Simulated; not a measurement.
**CuO2: a scan of the volume**

This session on CuO2 sets out to follow the energy without spin against volume.

Method: DFT PBE+U, scalar-relativistic, plane waves, PAW.

7 further runs of the same task are left out: 7 that didn't finish.

### 1 Starting point

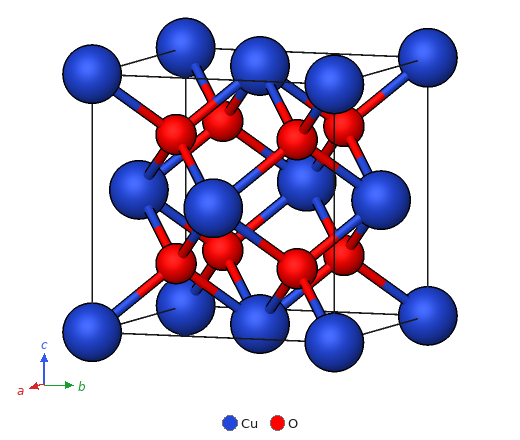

Start, viewed slightly off an axis; copper blue, oxygen red. Atoms on the faces are drawn again on the opposite ones. The cell drawn here is the conventional one.

As a file:

```xyz
3
Lattice="0.0000 2.4441 2.4441 2.4441 0.0000 2.4441 2.4441 2.4441 0.0000" Properties=species:S:1:pos:R:3 pbc="T T T"
Cu    0.0000    0.0000    0.0000
O     1.2221    1.2221    1.2221
O     3.6662    3.6662    3.6662
```

This cell was relaxed beforehand with the same method: volume 9.73 Å³/atom, gap on the mesh none (metal), site moments up to 0.8 μB.

This is a hypothetical structure, made by putting the elements on a prototype's sites.

### 2 V/V0 = 0.8, start: no spin polarisation

File input.yaml:

```yaml
crystal:
  lattice:
    - [0.0, 2.2689453019, 2.2689453019]
    - [2.2689453019, 0.0, 2.2689453019]
    - [2.2689453019, 2.2689453019, 0.0]
  atoms:
    - { symbol: Cu, position: [0.0, 0.0, 0.0] }
    - { symbol: O, position: [0.25, 0.25, 0.25] }
    - { symbol: O, position: [0.75, 0.75, 0.75] }
basis:
  ecutwfc: 420
kpoints:
  mp_grid: { grid: [14, 14, 14] }
hamiltonian:
  xc: pbe
  hubbard: { sites: [{ species: Cu, l: d, u_eff: 4.0 }] }
scf:
  occupations: { method: gaussian, width: 0.1 }
output:
  forces: true
  stress: true
  eigenvalues: true
  write_density: true
  write_potential: true
  elf: true
  volumetric_format: npy
```

The run is started by

```bash
$ dft run input.yaml --threads 1 --pin off --max-ram 2560MiB --backend cpu --events-out ev --progress --plain --runs-dir out
```

Output (excerpt; [...] marks lines left out):

```text
Warning: RAYON_NUM_THREADS=1 ignored (pool sized by the plan → 1); use --threads N
Cu: projections on atomic orbitals take those of the free atom [Ne] 3s2 3p6 3d10 4s1, of charge +0.00 (hamiltonian.pseudopotentials.projection_atoms); the dataset's partial waves leave at most 2.0e-6 of an orbital's norm unspanned inside its sphere
O: projections on atomic orbitals take those of the free atom [He] 2s2 2p4, of charge +0.00 (hamiltonian.pseudopotentials.projection_atoms); the dataset's partial waves leave at most 1.9e-8 of an orbital's norm unspanned inside its sphere
[...]
Pseudopotentials: kind: paw
Pseudopotential: Cu, paw, valence charge 19, recommended cutoff 420 eV (normal), Cu.paw
Pseudopotential: O, paw, valence charge 6, recommended cutoff 420 eV (normal), O.paw
Functional definition: PBE
[...]
Crystal: 3 atoms, lattice volume = 23.362 Å³
Basis set: ecut = 420 eV, 459 PW (Γ), exchange–correlation on 48×48×48 points (8 copies of the dense FFT grid, shifted against one another)
Bands: 20, of which v1, the nominal top of the filled ones, is band 16 counted from 1 (15 counted from 0)
Symmetry: 48 space group operations
Space group: Fm-3m (ITA 225), of the structure as read, at distance tolerance 2.9e-5 Å
k-points: 104 of 2744
[...]
SCF iter   1: F=—  HF=-7752.298052 eV  |F-HF|=—  |Δ(HF+E_count)|=         —  Δρ=1.33e-1  dr2=3.20e0  ethr=3.10e-3  ⟨swp⟩=4.2  Hψ=8022  notcnv=0
[...]
SCF iter  16: F=-7752.215017 eV  HF=-7752.215017 eV  |F-HF|=1.24e-8  |Δ(HF+E_count)|=   1.55e-7  Δρ=1.37e-5  dr2=1.62e-8  ethr=3.23e-10  ⟨swp⟩=8.2  Hψ=13089  notcnv=0
[...]
SCF converged after 16 iterations
Free energy (F): -7752.215017 eV
[...]
E sigma→0 (E₀):  -7752.191277 eV
Entropy (-TS):   -0.047480 eV (-15.827 meV/atom)
Fermi energy:    13.270434 eV
[...]
--- Forces (eV/Å), atoms counted from 1 ---
  atom   1  Cu     0.00000000    -0.00000000     0.00000000
  atom   2  O      0.00000000    -0.00000000    -0.00000000
  atom   3  O      0.00000000     0.00000000     0.00000000
[...]
--- Stress (GPa, compression-positive) ---
       54.521999       0.000000       0.000000
        0.000000      54.521999       0.000000
       -0.000000       0.000000      54.521999
  P = ⅓ Tr σ = 54.5220 GPa (545.220 kbar)
--- Band table (eV; the first three rows and the last of 104) ---
  k-point 0: bands = ["-99.4208", "-56.7865", "-56.7865", "-56.7865", "-8.2815", "-2.7104", "5.6324", "5.6324", "5.6324", "8.6720", "8.6720", "11.9685", "11.9685", "11.9685", "13.1986", "13.1986", "13.1986", "20.9680", "25.9296", "25.9296"]
[...]
Occupation matrices written to <dir>
```

Wall time 8 s (1 thread of Arm Neoverse V1, shared host); peak memory 0.34 GiB.

The maps below are laid out on this run's own conventional cell (a, b, c = 4.538, 4.538, 4.538 Å).

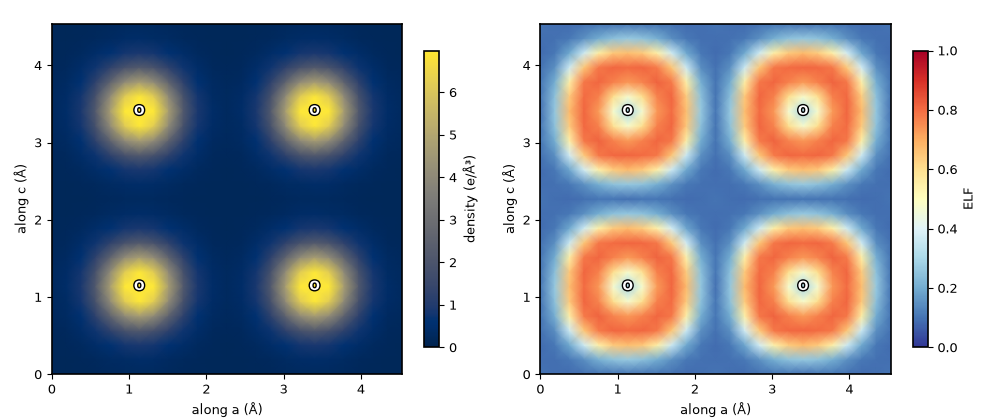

Density (left) and ELF (right) in a lattice plane of the grid's cell (edges 4.54 and 4.54 Å, at 0.250 of the third edge), which holds O. Only atoms in the plane are labelled; the density scale stops at 6.98 e/Å³. Both are smooth fields of the valence electrons: close to the nuclei they are not physical.

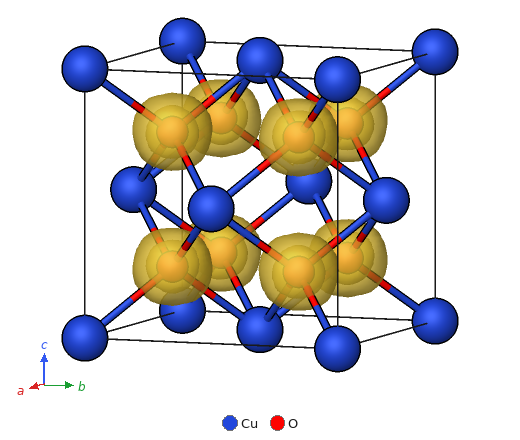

Surface of ELF = 0.78, drawn in one cell.

Outside the cores ELF peaks at 0.84 in the shell around O, 0.6 Å from O.

Read-out: -2584.0638 eV/atom at zero smearing, pressure 54.52 GPa and no gap on the mesh. The log warns that the count of filled bands differs between k-points.

### 3 V/V0 = 0.86, start: no spin polarisation

input.yaml: that of step 2 with these lines changed.

```diff
@@ -2,5 +2,5 @@
   lattice:
-    - [0.0, 2.2689453019, 2.2689453019]
-    - [2.2689453019, 0.0, 2.2689453019]
-    - [2.2689453019, 2.2689453019, 0.0]
+    - [0.0, 2.3243071299, 2.3243071299]
+    - [2.3243071299, 0.0, 2.3243071299]
+    - [2.3243071299, 2.3243071299, 0.0]
   atoms:
@@ -22,5 +22 @@
   eigenvalues: true
-  write_density: true
-  write_potential: true
-  elf: true
-  volumetric_format: npy
```

The run is started by

```bash
$ dft run input.yaml --threads 1 --pin off --max-ram 2560MiB --backend cpu --events-out ev --progress --plain --runs-dir out
```

Output (excerpt; [...] marks lines left out):

```text
Warning: RAYON_NUM_THREADS=1 ignored (pool sized by the plan → 1); use --threads N
Cu: projections on atomic orbitals take those of the free atom [Ne] 3s2 3p6 3d10 4s1, of charge +0.00 (hamiltonian.pseudopotentials.projection_atoms); the dataset's partial waves leave at most 2.0e-6 of an orbital's norm unspanned inside its sphere
O: projections on atomic orbitals take those of the free atom [He] 2s2 2p4, of charge +0.00 (hamiltonian.pseudopotentials.projection_atoms); the dataset's partial waves leave at most 1.9e-8 of an orbital's norm unspanned inside its sphere
[...]
Pseudopotentials: kind: paw
Pseudopotential: Cu, paw, valence charge 19, recommended cutoff 420 eV (normal), Cu.paw
Pseudopotential: O, paw, valence charge 6, recommended cutoff 420 eV (normal), O.paw
Functional definition: PBE
[...]
Crystal: 3 atoms, lattice volume = 25.114 Å³
[...]
SCF converged after 16 iterations
Free energy (F): -7752.669184 eV
[...]
E sigma→0 (E₀):  -7752.644348 eV
Entropy (-TS):   -0.049673 eV (-16.558 meV/atom)
Fermi energy:    11.711426 eV
[...]
--- Forces (eV/Å), atoms counted from 1 ---
  atom   1  Cu     0.00000000    -0.00000000     0.00000000
  atom   2  O     -0.00000000     0.00000000    -0.00000000
  atom   3  O     -0.00000000    -0.00000000    -0.00000000
[...]
--- Stress (GPa, compression-positive) ---
       30.018446       0.000000      -0.000000
        0.000000      30.018446      -0.000000
       -0.000000       0.000000      30.018446
  P = ⅓ Tr σ = 30.0184 GPa (300.184 kbar)
--- Band table (eV; the first three rows and the last of 104) ---
  k-point 0: bands = ["-100.6455", "-58.0091", "-58.0091", "-58.0091", "-9.0510", "-4.1844", "4.7399", "4.7399", "4.7399", "7.4718", "7.4718", "10.5527", "10.5527", "10.5527", "11.6230", "11.6230", "11.6230", "18.7355", "24.2242", "24.2242"]
[...]
Occupation matrices written to <dir>
```

It took 7.3 s on 1 thread of Arm Neoverse V1, shared host; peak memory 0.34 GiB.

Read-out: -2584.2148 eV/atom at zero smearing, pressure 30.02 GPa and no gap on the mesh. The log warns that the count of filled bands differs between k-points.

### 4 V/V0 = 0.92, start: no spin polarisation

input.yaml: that of step 3 with these lines changed.

```diff
@@ -2,5 +2,5 @@
   lattice:
-    - [0.0, 2.3243071299, 2.3243071299]
-    - [2.3243071299, 0.0, 2.3243071299]
-    - [2.3243071299, 2.3243071299, 0.0]
+    - [0.0, 2.3771502895, 2.3771502895]
+    - [2.3771502895, 0.0, 2.3771502895]
+    - [2.3771502895, 2.3771502895, 0.0]
   atoms:
```

The run is started by

```bash
$ dft run input.yaml --threads 1 --pin off --max-ram 2560MiB --backend cpu --events-out ev --progress --plain --runs-dir out
```

Output (excerpt; [...] marks lines left out):

```text
Warning: RAYON_NUM_THREADS=1 ignored (pool sized by the plan → 1); use --threads N
Cu: projections on atomic orbitals take those of the free atom [Ne] 3s2 3p6 3d10 4s1, of charge +0.00 (hamiltonian.pseudopotentials.projection_atoms); the dataset's partial waves leave at most 2.0e-6 of an orbital's norm unspanned inside its sphere
O: projections on atomic orbitals take those of the free atom [He] 2s2 2p4, of charge +0.00 (hamiltonian.pseudopotentials.projection_atoms); the dataset's partial waves leave at most 1.9e-8 of an orbital's norm unspanned inside its sphere
[...]
Pseudopotentials: kind: paw
Pseudopotential: Cu, paw, valence charge 19, recommended cutoff 420 eV (normal), Cu.paw
Pseudopotential: O, paw, valence charge 6, recommended cutoff 420 eV (normal), O.paw
Functional definition: PBE
[...]
Crystal: 3 atoms, lattice volume = 26.866 Å³
[...]
SCF converged after 15 iterations
Free energy (F): -7752.898451 eV
[...]
E sigma→0 (E₀):  -7752.872553 eV
Entropy (-TS):   -0.051795 eV (-17.265 meV/atom)
Fermi energy:    10.356895 eV
[...]
--- Forces (eV/Å), atoms counted from 1 ---
  atom   1  Cu     0.00000000    -0.00000000    -0.00000000
  atom   2  O      0.00000000     0.00000000    -0.00000000
  atom   3  O      0.00000000    -0.00000000     0.00000000
[...]
--- Stress (GPa, compression-positive) ---
       12.941217      -0.000000       0.000000
       -0.000000      12.941217      -0.000000
        0.000000      -0.000000      12.941217
  P = ⅓ Tr σ = 12.9412 GPa (129.412 kbar)
--- Band table (eV; the first three rows and the last of 104) ---
  k-point 0: bands = ["-101.7096", "-59.0726", "-59.0726", "-59.0726", "-9.7336", "-5.4630", "3.9593", "3.9593", "3.9593", "6.4235", "6.4235", "9.3205", "9.3205", "9.3205", "10.2567", "10.2567", "10.2567", "16.7951", "22.7239", "22.7239"]
[...]
Occupation matrices written to <dir>
```

Run time: 7 s. Hardware: 1 thread of Arm Neoverse V1, shared host; peak memory 0.34 GiB.

This run gives -2584.2909 eV/atom at zero smearing, pressure 12.94 GPa and no gap on the mesh. The log warns that the count of filled bands differs between k-points.

(Part 1 of 2 ends here.)
